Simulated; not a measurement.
## I(V) of Li(100) / 4 layers SrO / Pb(100)

How does Li(100) / 4 layers SrO / Pb(100) conduct as the bias rises, and where does the voltage fall?

Main program and level: unnamed code; plane-wave DFT, PBE+D3(BJ), PAW files; relaxation of a short slab with its lowest layers held; PAW set soft_1, in the first sound run; inputs show where later runs differ.

## Step 1: The starting structure

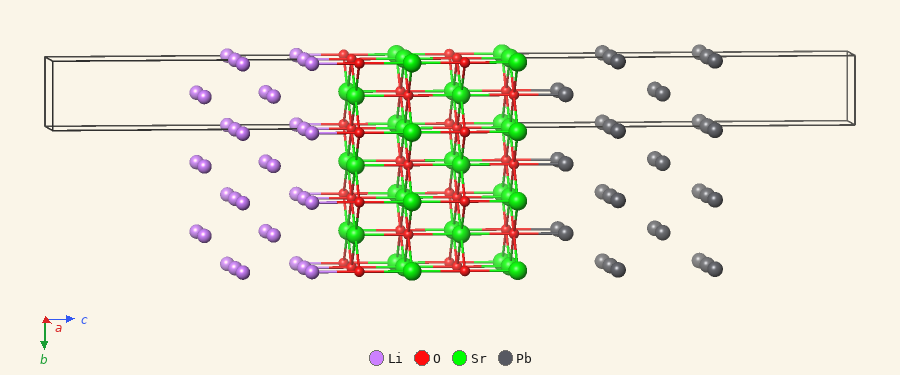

Start, viewed from the side, with the c axis across the page; lithium purple, oxygen red, strontium green, lead dark grey. 2×3×1 cells are drawn. Some periodic images of atoms are drawn too.

The cell holds 16 atoms: 4 Li, 4 O, 4 Sr and 4 Pb. Cell: a = 3.510 Å, b = 3.510 Å, c = 40.728 Å, α = 90.0°, β = 90.0°, γ = 90.0°. It derives from SrO and Li and Pb. Vacuum lies along c.

## Step 2: Relaxation of a short slab

The distances at the junction aren't known in advance. A short slab of four layers a side finds them cheaply; its lowest layers are held. D3(BJ) dispersion is added in case the barrier binds weakly; it also acts between the metal's atoms, where it tends to overbind.

Contents of input.yaml:

```yaml
crystal:
  lattice:
    - [3.51, 0.0, 0.0]
    - [0.0, 3.51, 0.0]
    - [0.0, 0.0, 40.7281204005]
  atoms:
    - { symbol: Li, position: [0.5, 0.5, 0.1473183624] }
    - { symbol: Li, position: [0.0, 0.0, 0.1904089834] }
    - { symbol: Li, position: [0.5, 0.5, 0.2334996044] }
    - { symbol: Li, position: [0.0, 0.0, 0.2765902254] }
    - { symbol: O, position: [0.0, 0.0, 0.335514491] }
    - { symbol: Sr, position: [0.5, 0.5, 0.335514491] }
    - { symbol: O, position: [0.5, 0.5, 0.4013640582] }
    - { symbol: Sr, position: [0.0, 0.0, 0.4013640582] }
    - { symbol: O, position: [0.0, 0.0, 0.4672136255] }
    - { symbol: Sr, position: [0.5, 0.5, 0.4672136255] }
    - { symbol: O, position: [0.5, 0.5, 0.5330631928] }
    - { symbol: Sr, position: [0.0, 0.0, 0.5330631928] }
    - { symbol: Pb, position: [0.5, 0.5, 0.5976468785] }
    - { symbol: Pb, position: [0.0, 0.0, 0.6581054045] }
    - { symbol: Pb, position: [0.5, 0.5, 0.7185639304] }
    - { symbol: Pb, position: [0.0, 0.0, 0.7790224564] }
kpoints:
  mp_grid: { grid: [7, 7, 1] }
hamiltonian:
  xc: pbe
  dispersion: d3bj
  pseudopotentials: { kind: paw, paw: { folder: soft_1 } }
scf:
  occupations: { method: fermi_dirac, width: 0.1 }
relax:
  f_tol: 0.03
  max_steps: 80
  constraints: [{ sites: [0, 1] }]
output:
  write_potential: true
  write_density: true
  volumetric_format: npy
```

Command:

```
$ dft run input.yaml --threads 4 --pin off --max-ram 15360MiB --backend cpu --events-out ev --progress --plain --runs-dir out
```

Numbers of over 12 decimals in the logs are rounded to 6 here.

What it wrote:

```text
Engine: dft, aarch64-unknown-linux-gnu
Pseudopotentials: kind: paw
Pseudopotential: Li, paw, valence charge 3, recommended cutoff 420 eV (normal), soft_1/Li.paw
Pseudopotential: O, paw, valence charge 6, recommended cutoff 420 eV (normal), soft_1/O.paw
Pseudopotential: Sr, paw, valence charge 10, recommended cutoff 420 eV (normal), soft_1/Sr.paw
Pseudopotential: Pb, paw, valence charge 14, recommended cutoff 420 eV (normal), soft_1/Pb.paw
Functional definition: PBE
  parameter kappa = 0.804
  parameter beta = 0.066725
  exchange = pbe_x(kappa = kappa, mu = beta*pi^2/3)
  correlation = pbe_c(beta = beta)
Crystal: 16 atoms, lattice volume = 501.775 Å³
Basis set: ecut = 420 eV, 9765 PW (Γ), exchange–correlation on 48×48×576 points (8 copies of the dense FFT grid, shifted against one another)
Bands: 82, of which v1, the nominal top of the filled ones, is band 66 counted from 1 (65 counted from 0)
Symmetry: 8 space group operations
Space group: P4mm (ITA 99), of the structure as read, at distance tolerance 7.9e-5 Å
k-points: 10 of 49
Non-local potential: Li, projectors of the file, l = 0: 3, l = 1: 2, l = 2: 1
Non-local potential: O, projectors of the file, l = 0: 2, l = 1: 2, l = 2: 1
Non-local potential: Sr, projectors of the file, l = 0: 3, l = 1: 2, l = 2: 2
Non-local potential: Pb, projectors of the file, l = 0: 2, l = 1: 2, l = 2: 2, l = 3: 1
PAW form: soft (Blöchl's): semilocal exchange-correlation on the pseudo side does not see the compensation charge
PAW one-centre angular grid: Li, 110 points (default); XC on 96 Gauss nodes
PAW one-centre angular grid: O, 110 points (default); XC on 64 Gauss nodes
PAW one-centre angular grid: Sr, 110 points (default); XC on 64 Gauss nodes
PAW one-centre angular grid: Pb, 590 points (default); XC on 64 Gauss nodes
Initial density: superposition of atomic densities (neutral atoms: chi_scale 0, normalization atom)
Initial wavefunctions: pseudopotential atomic-orbital guess
Functional: x = pbe(κ = 0.804, μ = 0.219515), c = pbe(β = 0.066725)
SCF iter   1: F=—  HF=-64927.728672 eV  |F-HF|=—  |Δ(HF+E_count)|=         —  Δρ=7.85e-2  dr2=2.86e2  ethr=3.10e-3  ⟨swp⟩=15.9  Hψ=5762  notcnv=0  defer=2
preconditioner: auto → LDOS  [metal: Δε(μ)=0.038 eV  Ē_g=14.162 eV  σ=0.100 eV  W_gap=0.10  n_scr=96 (ndim 8)  ℏωp=17.2 eV  f_vac=0.284  D(μ)=8.10/eV (n_scr^D=22)  β→1.0]
SCF iter   2: F=—  HF=-64925.338239 eV  |F-HF|=—  |Δ(HF+E_count)|=    2.39e0  Δρ=1.12e-1  dr2=6.78e1  ethr=3.10e-3  ⟨swp⟩=8.7  Hψ=2910  notcnv=0  defer=4
SCF iter   3: F=—  HF=-64915.019546 eV  |F-HF|=—  |Δ(HF+E_count)|=    1.03e1  Δρ=1.48e-2  dr2=4.28e0  ethr=3.10e-3  ⟨swp⟩=5.4  Hψ=2164  notcnv=0  defer=23
SCF iter   4: F=—  HF=-64915.137325 eV  |F-HF|=—  |Δ(HF+E_count)|=   1.18e-1  Δρ=1.45e-2  dr2=1.53e0  ethr=3.10e-3  ⟨swp⟩=4.1  Hψ=1363  notcnv=0  defer=21
SCF iter   5: F=—  HF=-64914.951397 eV  |F-HF|=—  |Δ(HF+E_count)|=   1.86e-1  Δρ=4.38e-3  dr2=2.89e-1  ethr=1.16e-3  ⟨swp⟩=3.8  Hψ=1539  notcnv=0  defer=21
SCF iter   6: F=—  HF=-64914.928418 eV  |F-HF|=—  |Δ(HF+E_count)|=   2.30e-2  Δρ=1.34e-3  dr2=2.39e-2  ethr=2.19e-4  ⟨swp⟩=3.9  Hψ=1285  notcnv=0  defer=23
SCF iter   7: F=—  HF=-64914.926810 eV  |F-HF|=—  |Δ(HF+E_count)|=   1.61e-3  Δρ=6.17e-4  dr2=4.73e-3  ethr=1.81e-5  ⟨swp⟩=2.2  Hψ=1008  notcnv=0  defer=23
SCF iter   8: F=—  HF=-64914.927390 eV  |F-HF|=—  |Δ(HF+E_count)|=   5.80e-4  Δρ=5.41e-4  dr2=2.86e-3  ethr=3.58e-6  ⟨swp⟩=2.4  Hψ=1433  notcnv=0  defer=23
SCF iter   9: F=—  HF=-64914.927173 eV  |F-HF|=—  |Δ(HF+E_count)|=   2.17e-4  Δρ=1.98e-4  dr2=1.11e-3  ethr=2.16e-6  ⟨swp⟩=2.1  Hψ=1258  notcnv=0  defer=23
SCF iter  10: F=—  HF=-64914.927072 eV  |F-HF|=—  |Δ(HF+E_count)|=   1.01e-4  Δρ=6.85e-5  dr2=1.07e-4  ethr=8.40e-7  ⟨swp⟩=2.0  Hψ=936  notcnv=0  defer=23
SCF iter  11: F=-64914.927066 eV  HF=-64914.927071 eV  |F-HF|=5.11e-6  |Δ(HF+E_count)|=   1.18e-6  Δρ=2.60e-5  dr2=9.16e-6  ethr=1.70e-8  ⟨swp⟩=12.4  Hψ=8100  notcnv=0
WARN: dispersion: an atom stands within reach of a switch of its C6 between two reference coordination numbers of its element: through that C6 alone, e_disp changes by 0.025 eV or more while the distances to its neighbours run over a stretch of 0.05 Å that contains this geometry (sites counted from 0 in the run's list of atoms or, in a supercell that it derives, in that cell's: here a list of 16) — site 15 (Pb): coordination number 3.732 (about 3.28 to 4.19 with every neighbour 0.05 Å farther or nearer), switch near 3.409 between the references 3.910 (weight 0.93) and 2.908 (weight 0.07), e_disp changing by some 0.03 eV. [rest of the remark cut]
SCF 1 converged in 11 iterations: F = -64914.927066 eV  dr2 = 9.16e-6
  greatest PAW one-centre occupation: 1.000 electrons in one spin orbital (limit 2), on the Li atom at site 0 (counted from 0), in its partial waves of l = 0
relax step   1: F+E_penalty+E_count = -64914.92706566 eV  Δ(F+E_penalty+E_count) = +0.000e0 eV  max|allowed force component| = 9.230e-1 eV/Å  Δτ_max = 0.0000 Å  (11 SCF iters, dr2 threshold 2.25e-5 eV, accepted)
Initial density: handed on by an earlier stage of this run
Initial wavefunctions: those handed on with the density
iter 1 solved again at ethr=6.13e-4 eV; its pass at ethr=3.10e-3 eV (dr2=8.09e-1 eV) is discarded
SCF iter   1: F=—  HF=-64915.160426 eV  |F-HF|=—  |Δ(HF+E_count)|=         —  Δρ=5.80e-3  dr2=8.40e-1  ethr=6.13e-4  ⟨swp⟩=1.0  Hψ=3383  notcnv=0  defer=24
preconditioner: auto → LDOS  [metal: Δε(μ)=0.025 eV  Ē_g=14.510 eV  σ=0.100 eV  W_gap=0.06  n_scr=96 (ndim 8)  ℏωp=17.9 eV  f_vac=0.292  D(μ)=4.73/eV (n_scr^D=16)  β→1.0]
SCF iter   2: F=—  HF=-64915.113060 eV  |F-HF|=—  |Δ(HF+E_count)|=   4.74e-2  Δρ=5.74e-3  dr2=3.92e-1  ethr=6.13e-4  ⟨swp⟩=4.5  Hψ=2443  notcnv=0  defer=24
SCF iter   3: F=—  HF=-64915.024778 eV  |F-HF|=—  |Δ(HF+E_count)|=   8.83e-2  Δρ=1.69e-3  dr2=2.48e-2  ethr=2.97e-4  ⟨swp⟩=2.9  Hψ=1511  notcnv=0  defer=28
SCF iter   4: F=—  HF=-64915.021755 eV  |F-HF|=—  |Δ(HF+E_count)|=   3.02e-3  Δρ=8.64e-4  dr2=5.14e-3  ethr=1.88e-5  ⟨swp⟩=2.0  Hψ=1368  notcnv=0  defer=28
SCF iter   5: F=—  HF=-64915.021032 eV  |F-HF|=—  |Δ(HF+E_count)|=   7.24e-4  Δρ=3.32e-4  dr2=1.06e-3  ethr=3.89e-6  ⟨swp⟩=2.2  Hψ=1330  notcnv=0  defer=28
SCF iter   6: F=—  HF=-64915.020941 eV  |F-HF|=—  |Δ(HF+E_count)|=   9.07e-5  Δρ=9.32e-5  dr2=1.61e-4  ethr=8.01e-7  ⟨swp⟩=2.0  Hψ=1286  notcnv=0  defer=28
SCF iter   7: F=-64915.020915 eV  HF=-64915.020936 eV  |F-HF|=2.09e-5  |Δ(HF+E_count)|=   4.91e-6  Δρ=3.63e-5  dr2=3.15e-5  ethr=4.03e-8  ⟨swp⟩=12.1  Hψ=8074  notcnv=0
SCF 2 converged in 7 iterations: F = -64915.020915 eV  dr2 = 3.15e-5
[...]
relax step   7: F+E_penalty+E_count = -64915.43054582 eV  Δ(F+E_penalty+E_count) = -2.087e-2 eV  max|allowed force component| = 3.457e-1 eV/Å  Δτ_max = 0.1953 Å  (11 SCF iters, dr2 threshold 2.07e-6 eV, accepted)
relax step   8: F+E_penalty+E_count = -64915.43875568 eV  Δ(F+E_penalty+E_count) = -8.210e-3 eV  max|allowed force component| = 2.067e-1 eV/Å  Δτ_max = 0.1548 Å  (8 SCF iters, dr2 threshold 2.19e-5 eV, accepted)
relax step   9: F+E_penalty+E_count = -64915.44503724 eV  Δ(F+E_penalty+E_count) = -6.282e-3 eV  max|allowed force component| = 1.696e-1 eV/Å  Δτ_max = 0.0637 Å  (7 SCF iters, dr2 threshold 1.53e-5 eV, accepted)
relax step  10: F+E_penalty+E_count = -64915.44862414 eV  Δ(F+E_penalty+E_count) = -3.587e-3 eV  max|allowed force component| = 2.275e-2 eV/Å  Δτ_max = 0.0390 Å  (7 SCF iters, dr2 threshold 1.03e-5 eV, accepted)
relax step  11: F+E_penalty+E_count = -64915.44862505 eV  Δ(F+E_penalty+E_count) = -9.113e-7 eV  max|allowed force component| = 2.271e-2 eV/Å  Δτ_max = 0.0000 Å  (4 SCF iters, accepted)
relax step  12: F+E_penalty+E_count = -64915.44999669 eV  Δ(F+E_penalty+E_count) = -1.372e-3 eV  max|allowed force component| = 3.940e-2 eV/Å  Δτ_max = 0.0469 Å  (10 SCF iters, accepted)
relax step  13: F+E_penalty+E_count = -64915.45219653 eV  Δ(F+E_penalty+E_count) = -2.200e-3 eV  max|allowed force component| = 3.077e-2 eV/Å  Δτ_max = 0.0855 Å  (8 SCF iters, dr2 threshold 1.55e-6 eV, accepted)
iter 1 solved again at ethr=2.39e-4 eV; its pass at ethr=3.10e-3 eV (dr2=3.15e-1 eV) is discarded
SCF iter   1: F=—  HF=-64915.478887 eV  |F-HF|=—  |Δ(HF+E_count)|=         —  Δρ=3.26e-3  dr2=3.23e-1  ethr=2.39e-4  ⟨swp⟩=1.0  Hψ=3204  notcnv=0  defer=23
preconditioner: auto → LDOS  [metal: Δε(μ)=0.110 eV  Ē_g=14.461 eV  σ=0.100 eV  W_gap=0.25  n_scr=96 (ndim 8)  ℏωp=17.9 eV  f_vac=0.298  D(μ)=4.89/eV (n_scr^D=16)  β→1.0]
SCF iter   2: F=—  HF=-64915.466019 eV  |F-HF|=—  |Δ(HF+E_count)|=   1.29e-2  Δρ=2.37e-3  dr2=8.43e-2  ethr=2.39e-4  ⟨swp⟩=2.5  Hψ=1271  notcnv=0  defer=23
SCF iter   3: F=—  HF=-64915.455370 eV  |F-HF|=—  |Δ(HF+E_count)|=   1.06e-2  Δρ=1.37e-3  dr2=9.42e-3  ethr=6.39e-5  ⟨swp⟩=2.3  Hψ=1321  notcnv=0  defer=23
SCF iter   4: F=—  HF=-64915.453596 eV  |F-HF|=—  |Δ(HF+E_count)|=   1.77e-3  Δρ=5.54e-4  dr2=1.65e-3  ethr=7.14e-6  ⟨swp⟩=2.0  Hψ=1483  notcnv=0  defer=25
SCF iter   5: F=—  HF=-64915.453356 eV  |F-HF|=—  |Δ(HF+E_count)|=   2.41e-4  Δρ=1.52e-4  dr2=2.44e-4  ethr=1.25e-6  ⟨swp⟩=2.0  Hψ=1321  notcnv=0  defer=25
SCF iter   6: F=—  HF=-64915.453338 eV  |F-HF|=—  |Δ(HF+E_count)|=   1.77e-5  Δρ=4.16e-5  dr2=3.87e-5  ethr=1.85e-7  ⟨swp⟩=2.0  Hψ=967  notcnv=0  defer=25
SCF iter   7: F=—  HF=-64915.453448 eV  |F-HF|=—  |Δ(HF+E_count)|=   1.10e-4  Δρ=2.82e-5  dr2=7.63e-6  ethr=2.93e-8  ⟨swp⟩=2.1  Hψ=1328  notcnv=0  defer=25
SCF iter   8: F=—  HF=-64915.453448 eV  |F-HF|=—  |Δ(HF+E_count)|=   2.90e-7  Δρ=1.30e-5  dr2=1.21e-6  ethr=5.78e-9  ⟨swp⟩=2.0  Hψ=1314  notcnv=0  defer=25
SCF iter   9: F=—  HF=-64915.453448 eV  |F-HF|=—  |Δ(HF+E_count)|=   1.81e-8  Δρ=5.01e-6  dr2=3.07e-7  ethr=9.18e-10  ⟨swp⟩=2.0  Hψ=1112  notcnv=0  defer=25
SCF iter  10: F=—  HF=-64915.453448 eV  |F-HF|=—  |Δ(HF+E_count)|=   5.04e-8  Δρ=2.54e-6  dr2=1.13e-7  ethr=7.58e-11  ⟨swp⟩=10.4  Hψ=5968  notcnv=0
SCF iter  11: F=-64915.453448 eV  HF=-64915.453448 eV  |F-HF|=1.26e-8  |Δ(HF+E_count)|=   1.68e-8  Δρ=1.14e-6  dr2=1.78e-8  ethr=7.58e-11  ⟨swp⟩=10.2  Hψ=5653  notcnv=0
SCF 14 converged in 11 iterations: F = -64915.453448 eV  dr2 = 1.78e-8
relax step  14: F+E_penalty+E_count = -64915.45344844 eV  Δ(F+E_penalty+E_count) = -1.252e-3 eV  max|allowed force component| = 2.184e-2 eV/Å  Δτ_max = 0.1057 Å  (11 SCF iters, accepted)
NSCF: frozen V_eff on 10 k-points
the band table was solved once a step of the walk had ended and its energy, with any forces and stress, was formed, with the checks that follow a solve (4422 applications of the Hamiltonian). They found nothing against the state; the energy, forces and stress were not computed again (output.eigenvalues in the input reference)
WARN: The output density's exchange-correlation potential varies sharply where the density is thin. Do not read a vacuum level from v_tot or v_xc, or from such a field of the output density. On a cell that repeats whose density bears no net charge and no dipole along the vacuum's axis use v_es (v_loc + v_h of the components); under efield.dipole_correction with no amplitude use v_es + v_field, which holds any externa [...]
SCF converged after 11 iterations
Free energy (F): -64915.453448 eV
Harris-Foulkes:  -64915.453448 eV  (|F-HF|=1.26e-8)
Internal energy: -64915.290620 eV  (E = F + TS)
E sigma→0 (E₀):  -64915.372034 eV
Entropy (-TS):   -0.162828 eV (-10.177 meV/atom)
Fermi energy:    4.612202 eV
--- Per-component energies (eV) ---
  E_band       = -1408.598576
  E_kinetic    = 2855.805894
  E_local      = -147000.284557  (includes V_loc(G=0)·N_el)
  E_nonlocal   = 2283.959589
  E_hartree    = 71767.518908
  E_xc         = -1853.226311
  E_vxc        = -1594.659282  (∫ρ·V_xc dr)
  E_paw        = -53079.033587  (= ΣΔE_a)
  E_vpaw       = -1488.458663  (= ΣTr[D̂ρ^β])
  E_aug_tail   = 0.003955  (compensation charges beyond the density's cutoff)
  E_ewald      = 60113.835657
  E_disp       = -3.870169  (pairwise vdW)
  E_smearing   = -0.162828  (= −TS)
  E_closure    = -0.000000  (closes the sum)
  Σ components = -64915.453448   (vs F -64915.453448, Δ=0.00e0)
--- Forces (eV/Å), atoms counted from 1 ---
  atom   1  Li    -0.00000000     0.00000000     0.05002852
  atom   2  Li    -0.00000000     0.00000000    -0.04912510
  atom   3  Li    -0.00000000     0.00000000    -0.00075018
  atom   4  Li     0.00000000     0.00000000    -0.00253108
  atom   5  O     -0.00000000     0.00000000     0.01500594
  atom   6  Sr    -0.00000000     0.00000000    -0.01910069
  atom   7  O     -0.00000000     0.00000000     0.02183965
  atom   8  Sr     0.00000000     0.00000000    -0.01973463
  atom   9  O      0.00000000     0.00000000     0.01264993
  atom  10  Sr    -0.00000000     0.00000000     0.00598887
  atom  11  O     -0.00000000     0.00000000    -0.00945855
  atom  12  Sr    -0.00000000     0.00000000    -0.01394515
  atom  13  Pb     0.00000000     0.00000000     0.00394344
  atom  14  Pb     0.00000000     0.00000000     0.00402943
  atom  15  Pb     0.00000000     0.00000000     0.00060846
  atom  16  Pb     0.00000000     0.00000000     0.00057209
  max |Σ_I F_I| component: 2.10e-5 eV/Å
--- Band table (eV; the first three rows and the last of 10) ---
  k-point 0: bands = [... 62 lower, 2.7892, 3.9196, 4.5639, 6.1798, 6.2309, 6.4244, 6.6639, 6.8736, ... 12 higher]
  k-point 1: bands = [... 62 lower, 2.9900, 3.6869, 4.7627, 4.9052, 5.4639, 6.6151, 6.7307, 6.8065, ... 12 higher]
  k-point 2: bands = [... 62 lower, 2.3425, 3.3979, 3.5155, 3.8192, 5.2225, 5.6230, 5.7873, 6.0478, ... 12 higher]
  k-point 9: bands = [... 62 lower, 2.6052, 2.7093, 3.5708, 4.3193, 4.5437, 4.7250, 5.1526, 5.7517, ... 12 higher]
--- Relaxed structure (14 steps of the walk, 14 accepted, 0 SCFs on fresh bases) ---
  F+E_penalty+E_count = -64915.45344844 eV   max|allowed force component| = 2.184e-2 eV/Å
  atoms:
    - { symbol: Li, position: [0.5, 0.5, 0.1473183624] }
    - { symbol: Li, position: [0.0, 0.0, 0.190409] }
    - { symbol: Li, position: [0.5, 0.5, 0.223416] }
    - { symbol: Li, position: [0, 0.0, 0.266615] }
    - { symbol: O, position: [0, 0.0, 0.311541] }
    - { symbol: Sr, position: [0.5, 0.5, 0.318112] }
    - { symbol: O, position: [0.5, 0.5, 0.377919] }
    - { symbol: Sr, position: [0, 0.0, 0.384933] }
    - { symbol: O, position: [0, 0.0, 0.445022] }
    - { symbol: Sr, position: [0.5, 0.5, 0.451651] }
    - { symbol: O, position: [0.5, 0.5, 0.510968] }
    - { symbol: Sr, position: [0, 0.0, 0.521083] }
    - { symbol: Pb, position: [0.5, 0.5, 0.594401] }
    - { symbol: Pb, position: [0, 0.0, 0.652829] }
    - { symbol: Pb, position: [0.5, 0.5, 0.716721] }
    - { symbol: Pb, position: [0, 0.0, 0.775389] }
```

Elapsed: 3.2 min, on 4 threads of Arm Neoverse V1, shared host; peak memory 1.2 GiB; 12 min of CPU time.

Step by step:

| step | energy less that of the first step (eV) | largest force component (eV/Å) |
| --- | --- | --- |
| 1 | 0.0000 | 0.9230 |
| 2 | -0.0938 | 0.6345 |
| 3 | -0.2493 | 0.5741 |
| 4 | -0.3262 | 0.7053 |
| 5 | -0.4139 | 0.2738 |
| 6 | -0.4826 | 0.1171 |
| 7 | -0.5035 | 0.3457 |
| 8 | -0.5117 | 0.2067 |
| 9 | -0.5180 | 0.1696 |
| 10 | -0.5216 | 0.0228 |
| 11 | -0.5216 | 0.0227 |
| 12 | -0.5229 | 0.0394 |
| 13 | -0.5251 | 0.0308 |
| 14 | -0.5264 | 0.0218 |

The run keeps the 8 symmetry operations that it works with, so distortions that break them were not tested.

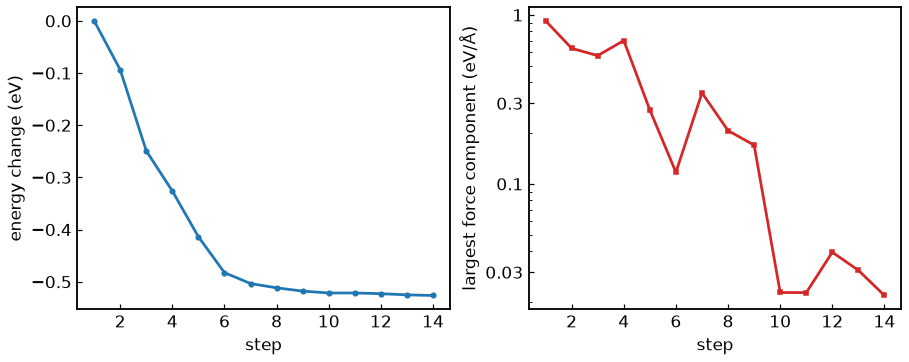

Energy and largest force along the relaxation.

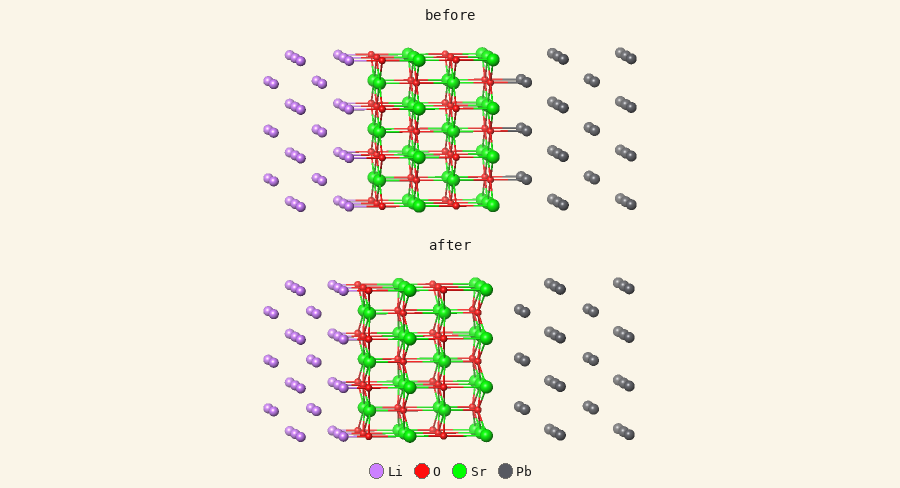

The structure before and after the relaxation, drawn at the same scale.

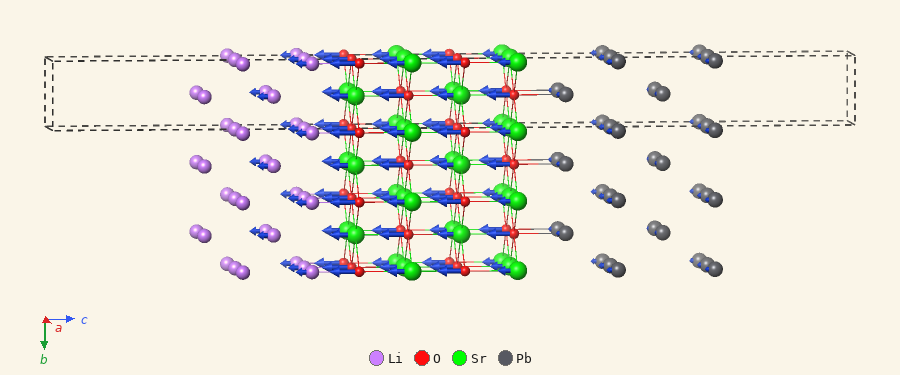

Displacements in the relaxation, exaggerated; the longest in the cell stands for 0.98 Å. 2×3×1 cells are drawn. Some periodic images of atoms are drawn too.

The atoms that moved most (Å):

| atom | dx | dy | dz | length |
| --- | --- | --- | --- | --- |
| O5 | 0.000 | 0.000 | -0.976 | 0.976 |
| O7 | 0.000 | 0.000 | -0.955 | 0.955 |
| O9 | 0.000 | 0.000 | -0.904 | 0.904 |
| O11 | 0.000 | 0.000 | -0.900 | 0.900 |
| Sr6 | 0.000 | 0.000 | -0.709 | 0.709 |
| Sr8 | 0.000 | 0.000 | -0.669 | 0.669 |
| Sr10 | 0.000 | 0.000 | -0.634 | 0.634 |
| Sr12 | 0.000 | 0.000 | -0.488 | 0.488 |

Numbers from this step:

```yaml
free_energy: -64915.4534 eV
energy_at_zero_smearing: -64915.3720 eV
fermi_energy: 4.612 eV
```

One spacing between layers goes from 2.40 Å at the start to 1.83 Å. The largest force component on a free atom ends at 0.022 eV/Å, under the tolerance of 0.03, after 14 steps.

[end of part 1 of 3]

[Logs are printed without paths, hosts, clocks, repeated set-up lines and the standing remarks that a program may print on its own settings, such as how far it seeks lower states.]

[Hosts, paths, dates, database ids (printed as entryN), source tags and the programs' standing remarks are cut or masked in the printed files.]
